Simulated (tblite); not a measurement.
**GFN2-xTB (GB ε = 24.5, born kernel still) run of C2H5B2OP (SMILES C#CBOBP)**

Aim: the energy difference between two shapes of C2H5B2OP at GFN2-xTB (GB ε = 24.5, born kernel still), from 2 runs. 

Program for the calculation: tblite 0.8.0.

5 further runs of the same task are left out: 5 set aside as unsound or not needed.

### 1 Starting point

C2H5B2OP has 11 atoms, charge 0, and is taken as a singlet. SMILES: `C#CBOBP`. Geometry: relaxed at GFN2-xTB. This is one conformer, not always the lowest.

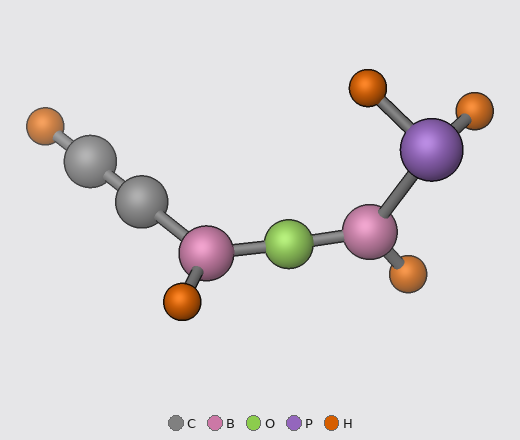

Viewed from a chosen angle; carbon grey, boron pink, oxygen green, phosphorus purple, hydrogen orange.

### 2 Energy and gradient at GFN2-xTB (GB ε = 24.5, born kernel still)

Contents of calc.py:

```python
import json
import numpy as np
from ase import Atoms
from tblite.ase import TBLite
from ase.units import Hartree
from ase.units import Debye

system = Atoms(
    symbols=["C", "C", "B", "O", "B", "P", "H", "H", "H", "H", "H"],
    positions=[
        [-0.156080, -3.089600, 0.078870],
        [0.175630, -2.050080, -0.428160],
        [0.606870, -0.735870, -1.074530],
        [0.041790, 0.390590, -0.722330],
        [-0.492610, 1.497860, -0.327660],
        [0.344580, 2.543920, 1.067640],
        [-0.445920, -4.000450, 0.518590],
        [1.450770, -0.731110, -1.900090],
        [-1.453460, 1.924710, -0.863130],
        [0.738020, 1.477320, 1.857230],
        [-0.809590, 2.772700, 1.793560],
    ],
)
start = system.get_positions()

system.calc = TBLite(method="GFN2-xTB", solvation=("gb", 24.5, "still"), verbosity=0)
print(f"Potential energy: {system.get_potential_energy() / Hartree:.6f} Eh")
print(f"Dipole: {np.linalg.norm(system.get_dipole_moment()) / Debye:.4f} D")
print("Charges:", np.round(system.get_charges(), 4))
print("Forces (eV/angstrom):")
for a, F in zip(system, system.get_forces()):
    print(f"{a.symbol:<2} {F[0]:11.6f} {F[1]:11.6f} {F[2]:11.6f}")
json.dump(dict(energy=system.get_potential_energy(), forces=system.get_forces().tolist(), dipole=system.get_dipole_moment().tolist(), charges=system.get_charges().tolist(),
               symbols=system.get_chemical_symbols(), start=start.tolist(), final=system.positions.tolist()), open("results.json", "w"))
```

On the command line:

```bash
$ python calc.py
```

Log:

```text
Potential energy: -15.890029 Eh
Dipole: 2.0588 D
Charges: [-0.0851 -0.1001  0.3192 -0.238   0.3357 -0.2504  0.0803 -0.0725 -0.0891
  0.05    0.05  ]
Forces (eV/angstrom):
C    -0.012427   -0.002142    0.009326
C     0.002314    0.005259   -0.003704
B     0.014539    0.008747   -0.015581
O    -0.021559    0.071837    0.044882
B    -0.001367   -0.112441   -0.087517
P     0.016603    0.023760    0.044110
H     0.005409   -0.006741   -0.000055
H    -0.009647   -0.003332    0.006328
H     0.004312    0.015882    0.014683
H    -0.010447    0.011697   -0.006727
H     0.012268   -0.012525   -0.005747
```

It took 0.2 s on 1 thread of Intel Xeon Platinum 8259CL at 2.50GHz (Skylake/Cascade Lake), shared host.

### 3 The distorted shape at the same level

Contents of script.py:

```python
# GFN2-xTB energy and gradient with ASE
import json
import numpy as np
from ase import Atom, Atoms
from tblite.ase import TBLite
from ase.units import kcal, mol as mol_
from ase.units import Debye

atoms = Atoms([
    Atom("C", (-0.166678, -3.083727, 0.062784)),
    Atom("C", (0.203652, -2.119719, -0.398440)),
    Atom("B", (0.708785, -0.639132, -1.035882)),
    Atom("O", (-0.024010, 0.370908, -0.674898)),
    Atom("B", (-0.435776, 1.515966, -0.266962)),
    Atom("P", (0.346972, 2.625695, 1.087642)),
    Atom("H", (-0.503831, -3.983589, 0.538299)),
    Atom("H", (1.422955, -0.634736, -1.930003)),
    Atom("H", (-1.470491, 1.879025, -0.899213)),
    Atom("H", (0.724825, 1.429607, 1.815393)),
    Atom("H", (-0.803591, 2.846191, 1.737858)),
])
start = atoms.get_positions()

atoms.calc = TBLite(method="GFN2-xTB", solvation=("gb", 24.5, "still"), verbosity=0)
print(f"Energy: {atoms.get_potential_energy() / (kcal / mol_):.6f} kcal/mol")
print(f"Dipole: {np.linalg.norm(atoms.get_dipole_moment()) / Debye:.4f} D")
for a, q in zip(atoms, atoms.get_charges()):
    print(f"{a.symbol}{a.index + 1} {q:+.4f}")
print("Forces (eV/angstrom):")
for a, F in zip(atoms, atoms.get_forces()):
    print(f"{a.symbol:<2} {F[0]:11.6f} {F[1]:11.6f} {F[2]:11.6f}")
json.dump(dict(energy=atoms.get_potential_energy(), forces=atoms.get_forces().tolist(), dipole=atoms.get_dipole_moment().tolist(), charges=atoms.get_charges().tolist(),
               symbols=atoms.get_chemical_symbols(), start=start.tolist(), final=atoms.positions.tolist()), open("results.json", "w"))
```

On the command line:

```bash
$ python script.py
```

Log:

```text
Energy: -9950.935073 kcal/mol
Dipole: 0.9022 D
C1 -0.0870
C2 -0.1153
B3 +0.3192
O4 -0.2285
B5 +0.3338
P6 -0.2062
H7 +0.0595
H8 -0.0576
H9 -0.1139
H10 +0.0245
H11 +0.0715
Forces (eV/angstrom):
C    -3.240511   -8.495501    4.238235
C     4.037909   10.200029   -4.687220
B    -1.926340   -2.708805    1.100536
O     1.144122    0.043387    0.268357
B    -1.956311    0.615105   -1.260085
P     1.337470   -1.311637   -0.214475
H     0.159717    0.446914   -0.362235
H     0.637236    0.126879   -0.355160
H     0.942395    0.010924    0.843578
H    -0.267128    1.036975   -0.181501
H    -0.868559    0.035731    0.609969
```

Run time: 0.29 s. Hardware: 1 thread of Intel Xeon Platinum 8259CL at 2.50GHz (Skylake/Cascade Lake), shared host.

### 4 Results

Level: GFN2-xTB (GB ε = 24.5, born kernel still).

| quantity | value |
| --- | --- |
| first shape: total energy | -15.89003 Eh |
| first shape: dipole moment | 2.06 D |
| first shape: largest force on an atom | 0.142 eV/Å |
| distorted shape: total energy | -15.85782 Eh |
| distorted shape: dipole moment | 0.90 D |
| distorted shape: largest force on an atom | 11.930 eV/Å |
| energy change with the atoms displaced | 0.876 eV |

With the atoms displaced the energy rises by 0.88 eV (20.2 kcal/mol). The first shape isn't relaxed at this level, so the change isn't measured from a minimum. Mulliken charges (first shape) run from -0.25 on P6 to +0.34 on B5. Mulliken charges (distorted shape) run from -0.23 on O4 to +0.33 on B5.
